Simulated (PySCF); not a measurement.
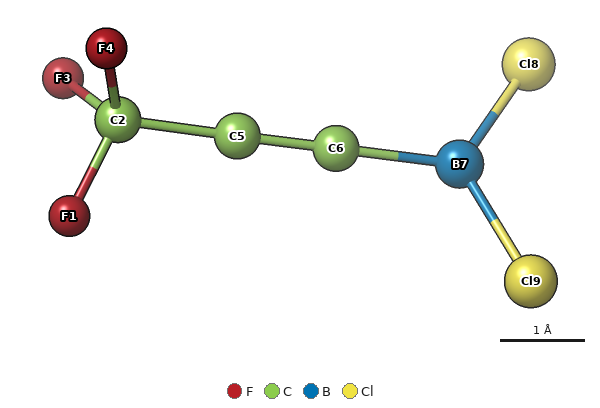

*The structure (ball-and-stick view, seen at a tilt; atoms are numbered from 1 in the order of the input).*

Bond lengths as drawn: B–C 1.52 Å, B–Cl 1.74 Å, C–C 1.21 to 1.47 Å and C–F 1.33 Å.

## Excited-state calculation of C$_{3}$BCl$_{2}$F$_{3}$

The run: excited-state calculation of C$_{3}$BCl$_{2}$F$_{3}$, SMILES FC(F)(F)C#CB(Cl)Cl. Method and program: TDDFT CAM-B3LYP/def2-SVPD, vertical, gas phase, core orbitals frozen in the response (PySCF 2.14.0).

The geometry comes from this level: PBE0-D3(BJ)/def2-SVP. It belongs to a series of runs on one base structure; here: H on C replaced by BCl2.

## The program's output
```
coarse grid: 10856 points
cycle   1  E = -1358.0756418289  dE =  1.642e+00  |g| = 9.852e-01  |ddm| = 8.121e+00
cycle   2  E = -1358.0126688137  dE =  6.297e-02  |g| = 1.240e+00  |ddm| = 2.999e+00
cycle   3  E = -1358.2702354703  dE = -2.576e-01  |g| = 1.190e-01  |ddm| = 2.508e+00
cycle   4  E = -1358.2723473191  dE = -2.112e-03  |g| = 7.050e-02  |ddm| = 3.033e-01
cycle   5  E = -1358.2735083167  dE = -1.161e-03  |g| = 2.092e-02  |ddm| = 2.083e-01
cycle   6  E = -1358.2736014861  dE = -9.317e-05  |g| = 2.450e-03  |ddm| = 3.827e-02
cycle   7  E = -1358.2736031457  dE = -1.660e-06  |g| = 8.116e-04  |ddm| = 1.219e-02
final grid: 103136 points
cycle   8  E = -1358.4293100220  dE = -2.510e-05  |g| = 3.923e-03  |ddm| = 1.344e-01
cycle   9  E = -1358.4293098008  dE =  2.212e-07  |g| = 4.326e-03  |ddm| = 1.600e-02
cycle  10  E = -1358.4293127752  dE = -2.974e-06  |g| = 3.091e-04  |ddm| = 4.368e-03
cycle  11  E = -1358.4293127935  dE = -1.829e-08  |g| = 1.132e-04  |ddm| = 8.445e-04
cycle  12  E = -1358.4293127963  dE = -2.796e-09  |g| = 4.847e-05  |ddm| = 3.552e-04
cycle  13  E = -1358.4293127969  dE = -5.261e-10  |g| = 1.736e-05  |ddm| = 1.273e-04
```

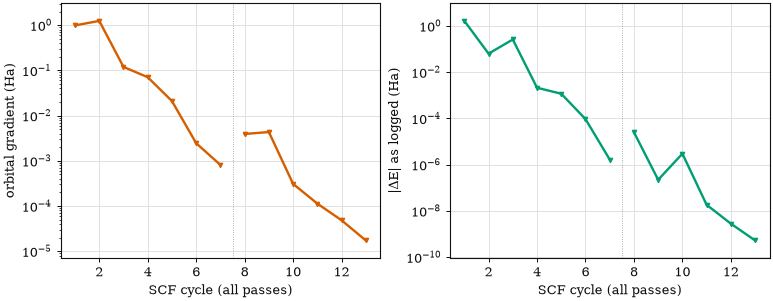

*Convergence of the self-consistent field: orbital gradient and size of the energy change against the SCF cycle. The dotted line marks the change from a coarse to the final integration grid.*

The first 7 cycles use a coarse grid, the final grid takes over at cycle 8, and the field converges after 13 cycles in all.

```
converged SCF energy = -1358.4293127969

Static polarisability (au): isotropic 80.023, principal 55.459 76.825 107.786

Singlet excitations
state   eV       nm        f      main configurations
  1   4.6368    267.4   0.00001   H->L 0.88, H-2->L 0.09
  2   5.5348    224.0   0.09811   H-1->L 0.76, H->L+1 0.17
  3   5.5971    221.5   0.00000   H-2->L 0.87, H->L 0.09
  4   5.8908    210.5   0.00021   H-4->L 0.97
  5   6.4403    192.5   0.12017   H-3->L 0.95
  6   6.5381    189.6   0.00002   H-1->L+1 0.93
  7   7.7343    160.3   0.42224   H-5->L 0.55, H->L+1 0.17, H-1->L 0.11
  8   8.1563    152.0   0.36970   H->L+1 0.52, H-5->L 0.21, H-2->L+1 0.13
  9   8.2811    149.7   0.00196   H->L+2 0.83
 10   8.4952    145.9   0.00003   H-8->L 0.68, H->L+5 0.13

Triplet excitations (Tamm-Dancoff, eV): 4.1956 4.3274 5.2787 5.4192
Vertical ionisation energy (delta-SCF) = 11.5015 eV
Vertical electron affinity (delta-SCF) = 1.2589 eV
```

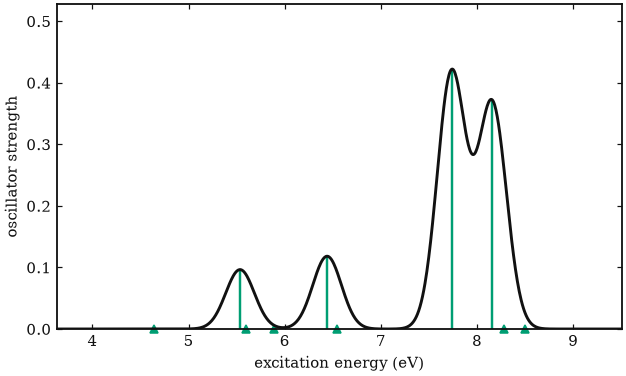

*Computed excitations as sticks (degenerate states added up, dark ones marked on the axis), with a Gaussian envelope of 0.35 eV full width at half maximum, scaled to the tallest.*

Of the 10 states the lowest lies at 4.64 eV (f = 0.000); the strongest line is at 7.73 eV, or 160 nm (f = 0.422).

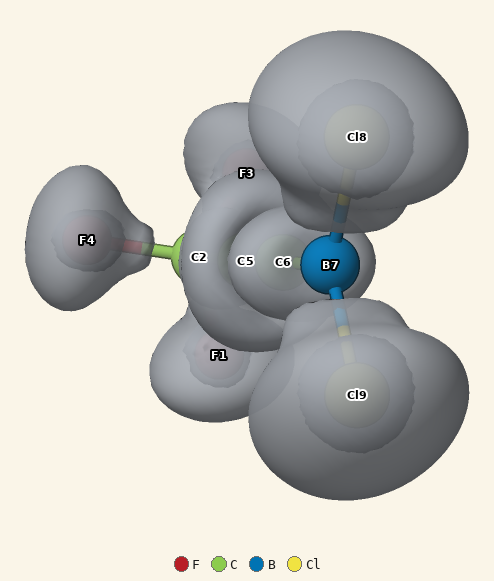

*Isosurface of the electron localisation function at 0.75 (grey), seen at an oblique angle. Only the valence region is drawn (cores and ρ < 0.01 e/Å³ removed).*

Values along some short contacts: C–C (1.21 Å): the ELF peaks at about 0.90 between the atoms (a double or triple bond). C–F (1.33 Å): the ELF peaks at about 0.85 between the atoms (a polar covalent bond).

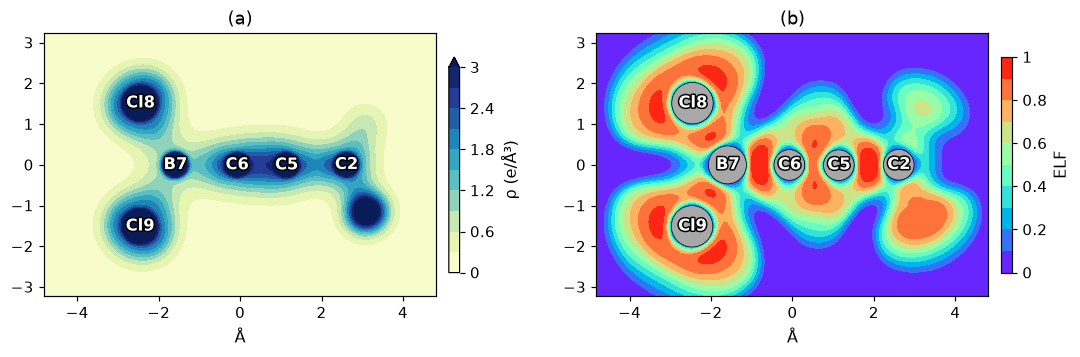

*(a) electron density; (b) ELF on the plane of atoms C6, B7 and Cl8. Grey discs, where drawn, cover atomic cores.*

Atoms in the plane: C, B and Cl. C–C (1.21 Å): ρ at the midpoint is about 2.7 e/Å³; the ELF peaks at about 0.90 between the atoms (a double or triple bond).

The run was set up as follows.

## The input
```
{"job": {"kind": "uv", "xc": "CAM-B3LYP", "basis": "def2-SVPD", "ip": true}, "charge": 0, "multiplicity": 1}
F     -2.181719    -1.414988     0.668072
C     -1.870717    -0.286261     0.036795
F     -2.359774    -0.356808    -1.197626
F     -2.471696     0.719308     0.665713
C     -0.414388    -0.075380     0.009798
C      0.785721     0.109821    -0.018972
B      2.288508     0.340641    -0.052339
Cl     2.969385     1.409853    -1.246509
Cl     3.314130    -0.463486     1.102679
```

The first line tells a small driver script what to run in PySCF; the rest is the geometry in Å.

Command:
```bash
OMP_NUM_THREADS=1 python <driver script> task.json out
```

## Key numbers

```json
{"quantity": "outcome", "value": "converged"}
{"quantity": "total energy", "value": "−1358.429313 hartree"}
{"quantity": "HOMO", "value": "−10.61 eV"}
{"quantity": "LUMO", "value": "−1.92 eV"}
{"quantity": "dipole moment", "value": "1.01 D"}
{"quantity": "mean polarisability", "value": "80.02 a.u."}
{"quantity": "vertical ionisation energy", "value": "11.50 eV"}
{"quantity": "vertical electron affinity", "value": "1.26 eV"}
{"quantity": "lowest singlet excitation", "value": "4.64 eV"}
{"quantity": "hardware", "value": "1 CPU thread, shared host"}
{"quantity": "wall time", "value": "6 min"}
{"quantity": "peak memory", "value": "1.1 GiB"}
```

Hardware: one thread of Arm Neoverse N1. The machine was shared with other jobs.
